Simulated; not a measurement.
Molecular dynamics, with input and output: CuW₁₆ (part 1 of 3)

CuW₁₆ (defect cell, 17 atoms in the cell), computed with DFT PBE, scalar-relativistic, plane waves, PAW, PAW set soft_1, no spin polarisation.

It belongs to a series of runs on one base structure; here: dynamics from the start. Figures and captions count atoms from 1; the log counts them from 0 in places.

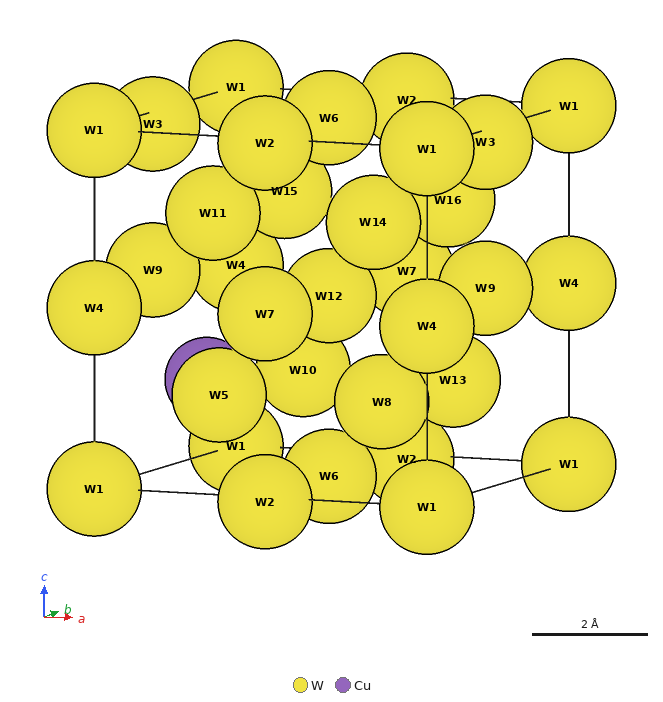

The structure as given in the input (spheres-only view of the cell of the calculation, seen slightly off an axis; atoms are numbered from 1 in the order of the input).

Input file
```yaml
accuracy: low
crystal:
  lattice:
    - [6.32, 0.0, 0.0]
    - [0.0, 6.32, 0.0]
    - [0.0, 0.0, 6.32]
  atoms:
    - { symbol: W, position: [-0.00035549, -0.00075152, -0.00284513] }
    - { symbol: W, position: [0.51314273, -0.00077794, -0.01210989] }
    - { symbol: W, position: [-0.03755749, 0.49925367, -0.04679375] }
    - { symbol: W, position: [-0.00035452, -0.00074605, 0.50226931] }
    - { symbol: W, position: [0.28821577, 0.20273977, 0.24971559] }
    - { symbol: W, position: [0.49251538, 0.49922387, -0.00226244] }
    - { symbol: W, position: [0.51312779, -0.00079275, 0.51153718] }
    - { symbol: W, position: [0.75812943, 0.24724638, 0.24970708] }
    - { symbol: W, position: [-0.03753958, 0.49925226, 0.54619231] }
    - { symbol: W, position: [0.28817058, 0.79568978, 0.24970379] }
    - { symbol: W, position: [0.25098235, 0.24669066, 0.7497217] }
    - { symbol: W, position: [0.49252519, 0.49922055, 0.50169642] }
    - { symbol: W, position: [0.7581244, 0.75120471, 0.24970186] }
    - { symbol: W, position: [0.73749373, 0.23740691, 0.74970434] }
    - { symbol: W, position: [0.25098076, 0.75179915, 0.74971353] }
    - { symbol: W, position: [0.7374784, 0.76104591, 0.74970904] }
    - { symbol: Cu, position: [0.12527035, 0.49916735, 0.24967367] }
basis:
  ecutwfc: 420.0
kpoints:
  mp_grid: { grid: [2, 2, 2] }
hamiltonian:
  xc: pbe
  pseudopotentials: { kind: paw, paw: { folder: soft_1 } }
scf:
  occupations: { method: fermi_dirac, width: 0.05 }
  lower_state_search: "off"
md:
  timestep: 4.5
  n_steps: 200
  ensemble: nvt_langevin
  temperature: 1200.0
  initial_velocities: maxwell_boltzmann
  seed: 652299
  friction: 0.02
```

Hardware: 2 threads of Arm Neoverse V1, 24 GiB of memory available, shared host.

Launch command:
```bash
dft run input.yaml --threads 2 --pin off --max-ram 5120MiB --backend cpu --events-out ev --progress --plain --runs-dir out
```

What the program printed
```
Warning: md: disabling space-group detection — thermal motion breaks the input geometry's symmetry, so no spatial operation reduces the k-mesh or symmetrises the density; time reversal is kept, so that k and −k are solved as one point where they differ and the mesh holds both, and exact exchange and, on two spinor components, a DFT+U term hold to it where the run has them: on two components no moment then forms, and a state that bears one, which a typed moment (crystal.atoms[].spin; refused beside efield: under a hybrid functional) reaches, can lie lower, under hf by electronvolts; crystal.symmetry.detect: false (a key that needs symmetry detection or time reversal refuses this as the deck is read) with time_reversal: false beside it drops time reversal too
Engine: dft, aarch64-unknown-linux-gnu
Pseudopotentials: kind: paw
Pseudopotential: W, paw, valence charge 14, recommended cutoff 420 eV (normal), [file]
Pseudopotential: Cu, paw, valence charge 19, recommended cutoff 420 eV (normal), [file]
Functional definition: PBE
  parameter kappa = 0.804
  parameter beta = 0.06672455060314922
  exchange = pbe_x(kappa = kappa, mu = beta*pi^2/3)
  correlation = pbe_c(beta = beta)
Crystal: 17 atoms, lattice volume = 252.436 Å³
Basis set: ecut = 420 eV, 4945 PW (Γ), exchange–correlation on 90×90×90 points (8 copies of the dense FFT grid, shifted against one another)
Bands: 146, of which v1, the nominal top of the filled ones, is band 122 counted from 1 (121 counted from 0)
Symmetry: 1 space group operations
k-points: 8
Non-local potential: W, projectors of the file, l = 0: 3, l = 1: 2, l = 2: 2, l = 3: 1
Non-local potential: Cu, projectors of the file, l = 0: 3, l = 1: 2, l = 2: 3, l = 3: 1
PAW form: soft (Blöchl's): semilocal exchange-correlation on the pseudo side does not see the compensation charge
PAW one-centre angular grid: W, 590 points (default); XC on 64 Gauss nodes
PAW one-centre angular grid: Cu, 590 points (default); XC on 64 Gauss nodes
Initial density: superposition of atomic densities (chi_scale 0.1, normalization cell, long waves kept (reshape's long-wave potential 0.03 eV rms))
Initial wavefunctions: pseudopotential atomic-orbital guess
Functional: x = pbe(κ = 0.804, μ = 0.2195149727645171), c = pbe(β = 0.06672455060314922)
SCF iter   1: F=—  HF=-172793.873774 eV  |F-HF|=—  |Δ(HF+E_count)|=         —  Δρ=6.67e-2  dr2=1.70e1  ethr=3.10e-3  ⟨swp⟩=5.1  Hψ=3558  notcnv=0  defer=8
preconditioner: auto → Resta (q_TF=auto, 2.711 Å⁻¹)  ε∞=17.7  [insulator: Δε(μ)=0.147 eV  Ē_g=5.913 eV  σ=0.050 eV  W_gap=0.61  n_scr=80 (ndim 8)  ℏωp=24.2 eV  f_vac=0.000  D(μ)=3.71/eV (n_scr^D=18)  ε∞_Penn≈17.7]
SCF iter   2: F=—  HF=-172791.193043 eV  |F-HF|=—  |Δ(HF+E_count)|=    2.68e0  Δρ=3.87e-2  dr2=5.06e0  ethr=3.10e-3  ⟨swp⟩=2.0  Hψ=1436  notcnv=0  defer=99
SCF iter   3: F=—  HF=-172790.100603 eV  |F-HF|=—  |Δ(HF+E_count)|=    1.09e0  Δρ=6.69e-3  dr2=6.72e-2  ethr=2.08e-3  ⟨swp⟩=2.4  Hψ=1539  notcnv=0  defer=99
SCF iter   4: F=—  HF=-172790.112190 eV  |F-HF|=—  |Δ(HF+E_count)|=   1.16e-2  Δρ=6.71e-3  dr2=6.65e-2  ethr=2.76e-5  ⟨swp⟩=2.4  Hψ=2441  notcnv=0  defer=81
SCF iter   5: F=—  HF=-172790.097834 eV  |F-HF|=—  |Δ(HF+E_count)|=   1.44e-2  Δρ=5.96e-4  dr2=8.56e-4  ethr=2.74e-5  ⟨swp⟩=2.1  Hψ=2147  notcnv=0  defer=81
SCF iter   6: F=—  HF=-172790.097842 eV  |F-HF|=—  |Δ(HF+E_count)|=   7.70e-6  Δρ=2.48e-4  dr2=1.08e-4  ethr=3.52e-7  ⟨swp⟩=2.0  Hψ=1580  notcnv=0  defer=81
SCF iter   7: F=—  HF=-172790.097837 eV  |F-HF|=—  |Δ(HF+E_count)|=   4.75e-6  Δρ=3.91e-5  dr2=1.03e-6  ethr=4.46e-8  ⟨swp⟩=2.0  Hψ=2042  notcnv=0  defer=81
SCF iter   8: F=—  HF=-172790.097591 eV  |F-HF|=—  |Δ(HF+E_count)|=   2.46e-4  Δρ=1.61e-5  dr2=2.28e-7  ethr=4.25e-10  ⟨swp⟩=3.0  Hψ=2095  notcnv=0  defer=81
SCF iter   9: F=—  HF=-172790.097591 eV  |F-HF|=—  |Δ(HF+E_count)|=   1.32e-7  Δρ=2.56e-6  dr2=1.77e-8  ethr=9.37e-11  ⟨swp⟩=2.9  Hψ=2083  notcnv=0  defer=81
SCF iter  10: F=-172790.097591 eV  HF=-172790.097591 eV  |F-HF|=1.16e-10  |Δ(HF+E_count)|=   2.50e-9  Δρ=4.05e-7  dr2=2.87e-10  ethr=7.00e-12  ⟨swp⟩=3.0  Hψ=3146  notcnv=0
SCF 1 converged in 10 iterations: F = -172790.097591 eV  dr2 = 2.87e-10
  greatest PAW one-centre occupation: 0.999 electrons in one spin orbital (limit 2), on the W atom at site 1 (counted from 0), in its partial waves of l = 0
md step     0: t =     0.00 fs  T =  1129.4 K  F+E_penalty+E_count = -172790.09759126 eV  E_kin = 2.481792 eV  (10 SCF iters)
Initial density: handed on by an earlier stage of this run
Initial wavefunctions: those handed on with the density
iter 1 solved again at ethr=1.64e-5 eV; its pass at ethr=3.10e-3 eV (dr2=4.00e-2 eV) is discarded
SCF iter   1: F=—  HF=-172790.042173 eV  |F-HF|=—  |Δ(HF+E_count)|=         —  Δρ=3.75e-3  dr2=4.39e-2  ethr=1.64e-5  ⟨swp⟩=2.6  Hψ=5377  notcnv=0
preconditioner: auto → Kerker (q_TF=auto, 2.711 Å⁻¹)  [metal: Δε(μ)=0.041 eV  Ē_g=5.638 eV  σ=0.050 eV  W_gap=0.20  n_scr=80 (ndim 8)  ℏωp=24.2 eV  f_vac=0.000  D(μ)=6.47/eV (n_scr^D=32)]
SCF iter   2: F=—  HF=-172790.037477 eV  |F-HF|=—  |Δ(HF+E_count)|=   4.70e-3  Δρ=2.17e-3  dr2=1.63e-2  ethr=1.64e-5  ⟨swp⟩=1.0  Hψ=1168  notcnv=0
SCF iter   3: F=—  HF=-172790.034578 eV  |F-HF|=—  |Δ(HF+E_count)|=   2.90e-3  Δρ=3.17e-4  dr2=2.72e-4  ethr=6.70e-6  ⟨swp⟩=2.0  Hψ=1571  notcnv=0
SCF iter   4: F=—  HF=-172790.034569 eV  |F-HF|=—  |Δ(HF+E_count)|=   9.09e-6  Δρ=4.17e-4  dr2=2.96e-4  ethr=1.12e-7  ⟨swp⟩=3.0  Hψ=2176  notcnv=0
SCF iter   5: F=—  HF=-172790.034504 eV  |F-HF|=—  |Δ(HF+E_count)|=   6.56e-5  Δρ=3.35e-5  dr2=2.87e-6  ethr=1.12e-7  ⟨swp⟩=2.0  Hψ=2128  notcnv=0
SCF iter   6: F=—  HF=-172790.034266 eV  |F-HF|=—  |Δ(HF+E_count)|=   2.38e-4  Δρ=7.14e-6  dr2=1.60e-7  ethr=1.18e-9  ⟨swp⟩=2.0  Hψ=1796  notcnv=0
SCF iter   7: F=—  HF=-172790.034266 eV  |F-HF|=—  |Δ(HF+E_count)|=   6.25e-8  Δρ=1.47e-6  dr2=4.53e-9  ethr=7.00e-12  ⟨swp⟩=4.1  Hψ=3582  notcnv=0
SCF iter   8: F=-172790.034266 eV  HF=-172790.034266 eV  |F-HF|=1.16e-9  |Δ(HF+E_count)|=   6.40e-9  Δρ=9.03e-7  dr2=1.58e-9  ethr=1.87e-12  ⟨swp⟩=4.0  Hψ=3186  notcnv=0
SCF 2 converged in 8 iterations: F = -172790.034266 eV  dr2 = 1.58e-9
  greatest PAW one-centre occupation: 0.999 electrons in one spin orbital (limit 2), on the W atom at site 15 (counted from 0), in its partial waves of l = 0
md step     1: t =     4.50 fs  T =  1086.5 K  F+E_penalty+E_count = -172790.03426564 eV  E_kin = 2.387441 eV  (8 SCF iters)
[... from here on the SCF iterations and repeated set-up lines of each step are left out, up to the last step ...]
md step     2: t =     9.00 fs  T =   966.0 K  F+E_penalty+E_count = -172789.90334798 eV  E_kin = 2.122664 eV  (8 SCF iters)
md step     3: t =    13.50 fs  T =   940.0 K  F+E_penalty+E_count = -172789.75068393 eV  E_kin = 2.065569 eV  (7 SCF iters)
md step     4: t =    18.00 fs  T =   950.3 K  F+E_penalty+E_count = -172789.56948814 eV  E_kin = 2.088307 eV  (7 SCF iters)
md step     5: t =    22.50 fs  T =   923.7 K  F+E_penalty+E_count = -172789.34793296 eV  E_kin = 2.029663 eV  (6 SCF iters)
md step     6: t =    27.00 fs  T =  1018.8 K  F+E_penalty+E_count = -172789.10609883 eV  E_kin = 2.238647 eV  (7 SCF iters)
md step     7: t =    31.50 fs  T =  1188.2 K  F+E_penalty+E_count = -172788.85633175 eV  E_kin = 2.611037 eV  (7 SCF iters)
md step     8: t =    36.00 fs  T =  1035.8 K  F+E_penalty+E_count = -172788.56548590 eV  E_kin = 2.276084 eV  (6 SCF iters)
md step     9: t =    40.50 fs  T =   846.7 K  F+E_penalty+E_count = -172788.24673257 eV  E_kin = 1.860582 eV  (7 SCF iters)
md step    10: t =    45.00 fs  T =   874.5 K  F+E_penalty+E_count = -172787.95514643 eV  E_kin = 1.921545 eV  (7 SCF iters)
md step    11: t =    49.50 fs  T =   906.1 K  F+E_penalty+E_count = -172787.71402378 eV  E_kin = 1.991159 eV  (7 SCF iters)
md step    12: t =    54.00 fs  T =   873.7 K  F+E_penalty+E_count = -172787.51571618 eV  E_kin = 1.919793 eV  (6 SCF iters)
md step    13: t =    58.50 fs  T =   792.7 K  F+E_penalty+E_count = -172787.44025614 eV  E_kin = 1.741907 eV  (7 SCF iters)
md step    14: t =    63.00 fs  T =  1145.5 K  F+E_penalty+E_count = -172787.52041963 eV  E_kin = 2.517054 eV  (7 SCF iters)
md step    15: t =    67.50 fs  T =  1098.6 K  F+E_penalty+E_count = -172787.67959197 eV  E_kin = 2.414094 eV  (7 SCF iters)
md step    16: t =    72.00 fs  T =  1287.7 K  F+E_penalty+E_count = -172787.85533088 eV  E_kin = 2.829532 eV  (6 SCF iters)
md step    17: t =    76.50 fs  T =  1123.1 K  F+E_penalty+E_count = -172787.98459428 eV  E_kin = 2.467949 eV  (7 SCF iters)
md step    18: t =    81.00 fs  T =  1402.7 K  F+E_penalty+E_count = -172788.09314436 eV  E_kin = 3.082340 eV  (7 SCF iters)
md step    19: t =    85.50 fs  T =  1276.7 K  F+E_penalty+E_count = -172788.20586629 eV  E_kin = 2.805452 eV  (7 SCF iters)
md step    20: t =    90.00 fs  T =  1366.8 K  F+E_penalty+E_count = -172788.28502342 eV  E_kin = 3.003349 eV  (8 SCF iters)
md step    21: t =    94.50 fs  T =  1323.8 K  F+E_penalty+E_count = -172788.30703538 eV  E_kin = 2.908976 eV  (6 SCF iters)
md step    22: t =    99.00 fs  T =  1252.9 K  F+E_penalty+E_count = -172788.25899494 eV  E_kin = 2.753229 eV  (6 SCF iters)
md step    23: t =   103.50 fs  T =  1274.9 K  F+E_penalty+E_count = -172788.17296802 eV  E_kin = 2.801491 eV  (6 SCF iters)
md step    24: t =   108.00 fs  T =  1415.3 K  F+E_penalty+E_count = -172788.09857483 eV  E_kin = 3.110094 eV  (7 SCF iters)
md step    25: t =   112.50 fs  T =  1325.4 K  F+E_penalty+E_count = -172787.99890769 eV  E_kin = 2.912364 eV  (7 SCF iters)
md step    26: t =   117.00 fs  T =  1247.6 K  F+E_penalty+E_count = -172787.85237541 eV  E_kin = 2.741607 eV  (7 SCF iters)
md step    27: t =   121.50 fs  T =  1413.1 K  F+E_penalty+E_count = -172787.66339721 eV  E_kin = 3.105163 eV  (7 SCF iters)
md step    28: t =   126.00 fs  T =  1268.5 K  F+E_penalty+E_count = -172787.46458076 eV  E_kin = 2.787370 eV  (8 SCF iters)
md step    29: t =   130.50 fs  T =  1245.0 K  F+E_penalty+E_count = -172787.29068330 eV  E_kin = 2.735858 eV  (8 SCF iters)
md step    30: t =   135.00 fs  T =  1292.7 K  F+E_penalty+E_count = -172787.12150476 eV  E_kin = 2.840621 eV  (8 SCF iters)
md step    31: t =   139.50 fs  T =  1065.5 K  F+E_penalty+E_count = -172786.95206843 eV  E_kin = 2.341439 eV  (6 SCF iters)
md step    32: t =   144.00 fs  T =   908.1 K  F+E_penalty+E_count = -172786.82207788 eV  E_kin = 1.995430 eV  (6 SCF iters)
md step    33: t =   148.50 fs  T =   908.5 K  F+E_penalty+E_count = -172786.75398768 eV  E_kin = 1.996382 eV  (7 SCF iters)
md step    34: t =   153.00 fs  T =   937.8 K  F+E_penalty+E_count = -172786.80316569 eV  E_kin = 2.060833 eV  (7 SCF iters)
md step    35: t =   157.50 fs  T =  1125.0 K  F+E_penalty+E_count = -172786.90580520 eV  E_kin = 2.472095 eV  (7 SCF iters)
md step    36: t =   162.00 fs  T =  1111.1 K  F+E_penalty+E_count = -172787.04426265 eV  E_kin = 2.441660 eV  (6 SCF iters)
md step    37: t =   166.50 fs  T =  1311.8 K  F+E_penalty+E_count = -172787.23449840 eV  E_kin = 2.882542 eV  (7 SCF iters)
md step    38: t =   171.00 fs  T =  1282.5 K  F+E_penalty+E_count = -172787.38715661 eV  E_kin = 2.818199 eV  (7 SCF iters)
md step    39: t =   175.50 fs  T =  1488.6 K  F+E_penalty+E_count = -172787.49153691 eV  E_kin = 3.271139 eV  (7 SCF iters)
md step    40: t =   180.00 fs  T =  1419.7 K  F+E_penalty+E_count = -172787.53719046 eV  E_kin = 3.119579 eV  (8 SCF iters)
md step    41: t =   184.50 fs  T =  1147.7 K  F+E_penalty+E_count = -172787.52509215 eV  E_kin = 2.521934 eV  (6 SCF iters)
md step    42: t =   189.00 fs  T =  1115.9 K  F+E_penalty+E_count = -172787.50553164 eV  E_kin = 2.452036 eV  (6 SCF iters)
md step    43: t =   193.50 fs  T =  1143.2 K  F+E_penalty+E_count = -172787.49587835 eV  E_kin = 2.512123 eV  (7 SCF iters)
md step    44: t =   198.00 fs  T =  1216.8 K  F+E_penalty+E_count = -172787.48683592 eV  E_kin = 2.673852 eV  (7 SCF iters)
md step    45: t =   202.50 fs  T =  1393.6 K  F+E_penalty+E_count = -172787.50085371 eV  E_kin = 3.062323 eV  (7 SCF iters)
md step    46: t =   207.00 fs  T =  1238.7 K  F+E_penalty+E_count = -172787.53762434 eV  E_kin = 2.722043 eV  (7 SCF iters)
md step    47: t =   211.50 fs  T =  1299.7 K  F+E_penalty+E_count = -172787.51757983 eV  E_kin = 2.855975 eV  (7 SCF iters)
md step    48: t =   216.00 fs  T =  1305.5 K  F+E_penalty+E_count = -172787.41471034 eV  E_kin = 2.868840 eV  (7 SCF iters)
md step    49: t =   220.50 fs  T =  1194.9 K  F+E_penalty+E_count = -172787.23579654 eV  E_kin = 2.625728 eV  (7 SCF iters)
md step    50: t =   225.00 fs  T =  1084.7 K  F+E_penalty+E_count = -172787.05753864 eV  E_kin = 2.383467 eV  (8 SCF iters)
md step    51: t =   229.50 fs  T =  1108.4 K  F+E_penalty+E_count = -172786.94204817 eV  E_kin = 2.435699 eV  (8 SCF iters)
md step    52: t =   234.00 fs  T =   954.1 K  F+E_penalty+E_count = -172786.93627783 eV  E_kin = 2.096653 eV  (7 SCF iters)
md step    53: t =   238.50 fs  T =  1101.6 K  F+E_penalty+E_count = -172787.18426559 eV  E_kin = 2.420715 eV  (8 SCF iters)
md step    54: t =   243.00 fs  T =  1486.4 K  F+E_penalty+E_count = -172787.62250848 eV  E_kin = 3.266283 eV  (7 SCF iters)
md step    55: t =   247.50 fs  T =  1484.0 K  F+E_penalty+E_count = -172787.96908259 eV  E_kin = 3.260891 eV  (7 SCF iters)
md step    56: t =   252.00 fs  T =  1477.8 K  F+E_penalty+E_count = -172788.08533645 eV  E_kin = 3.247318 eV  (7 SCF iters)
md step    57: t =   256.50 fs  T =  1489.7 K  F+E_penalty+E_count = -172788.00499095 eV  E_kin = 3.273403 eV  (7 SCF iters)
md step    58: t =   261.00 fs  T =  1406.0 K  F+E_penalty+E_count = -172787.84292564 eV  E_kin = 3.089510 eV  (8 SCF iters)
md step    59: t =   265.50 fs  T =  1273.7 K  F+E_penalty+E_count = -172787.74826639 eV  E_kin = 2.798946 eV  (8 SCF iters)
md step    60: t =   270.00 fs  T =  1498.8 K  F+E_penalty+E_count = -172787.75337094 eV  E_kin = 3.293582 eV  (8 SCF iters)
md step    61: t =   274.50 fs  T =  1735.0 K  F+E_penalty+E_count = -172787.72207214 eV  E_kin = 3.812446 eV  (6 SCF iters)
md step    62: t =   279.00 fs  T =  1668.0 K  F+E_penalty+E_count = -172787.61107046 eV  E_kin = 3.665249 eV  (6 SCF iters)
md step    63: t =   283.50 fs  T =  1577.5 K  F+E_penalty+E_count = -172787.41326832 eV  E_kin = 3.466522 eV  (8 SCF iters)
md step    64: t =   288.00 fs  T =  1355.2 K  F+E_penalty+E_count = -172787.16546912 eV  E_kin = 2.977967 eV  (7 SCF iters)
md step    65: t =   292.50 fs  T =  1391.2 K  F+E_penalty+E_count = -172786.98752227 eV  E_kin = 3.057045 eV  (7 SCF iters)
md step    66: t =   297.00 fs  T =  1325.6 K  F+E_penalty+E_count = -172786.93850519 eV  E_kin = 2.912982 eV  (7 SCF iters)
md step    67: t =   301.50 fs  T =  1728.5 K  F+E_penalty+E_count = -172787.01117309 eV  E_kin = 3.798173 eV  (7 SCF iters)
md step    68: t =   306.00 fs  T =  1820.6 K  F+E_penalty+E_count = -172787.02612270 eV  E_kin = 4.000558 eV  (7 SCF iters)
md step    69: t =   310.50 fs  T =  1596.5 K  F+E_penalty+E_count = -172786.96668745 eV  E_kin = 3.508253 eV  (7 SCF iters)
md step    70: t =   315.00 fs  T =  1211.4 K  F+E_penalty+E_count = -172786.88754320 eV  E_kin = 2.661916 eV  (8 SCF iters)
md step    71: t =   319.50 fs  T =  1128.1 K  F+E_penalty+E_count = -172786.84203556 eV  E_kin = 2.478807 eV  (7 SCF iters)
md step    72: t =   324.00 fs  T =  1078.5 K  F+E_penalty+E_count = -172786.89975771 eV  E_kin = 2.369922 eV  (7 SCF iters)
md step    73: t =   328.50 fs  T =  1278.8 K  F+E_penalty+E_count = -172786.97600335 eV  E_kin = 2.810143 eV  (8 SCF iters)
md step    74: t =   333.00 fs  T =  1363.5 K  F+E_penalty+E_count = -172787.01439089 eV  E_kin = 2.996136 eV  (7 SCF iters)
md step    75: t =   337.50 fs  T =  1470.8 K  F+E_penalty+E_count = -172787.05553114 eV  E_kin = 3.231975 eV  (7 SCF iters)
md step    76: t =   342.00 fs  T =  1345.4 K  F+E_penalty+E_count = -172787.11857749 eV  E_kin = 2.956313 eV  (7 SCF iters)
md step    77: t =   346.50 fs  T =  1298.3 K  F+E_penalty+E_count = -172787.18134573 eV  E_kin = 2.852864 eV  (6 SCF iters)
md step    78: t =   351.00 fs  T =  1221.7 K  F+E_penalty+E_count = -172787.16237250 eV  E_kin = 2.684502 eV  (6 SCF iters)
md step    79: t =   355.50 fs  T =  1097.2 K  F+E_penalty+E_count = -172787.03437404 eV  E_kin = 2.411072 eV  (7 SCF iters)
md step    80: t =   360.00 fs  T =  1003.0 K  F+E_penalty+E_count = -172786.88701364 eV  E_kin = 2.204069 eV  (9 SCF iters)
md step    81: t =   364.50 fs  T =  1083.6 K  F+E_penalty+E_count = -172786.82028140 eV  E_kin = 2.381040 eV  (7 SCF iters)
```

The PBE dynamics run behind this (17 atoms in its input) needed 29 min of wall time on 2 threads of Arm Neoverse V1. The machine was shared, and the program was a development build.
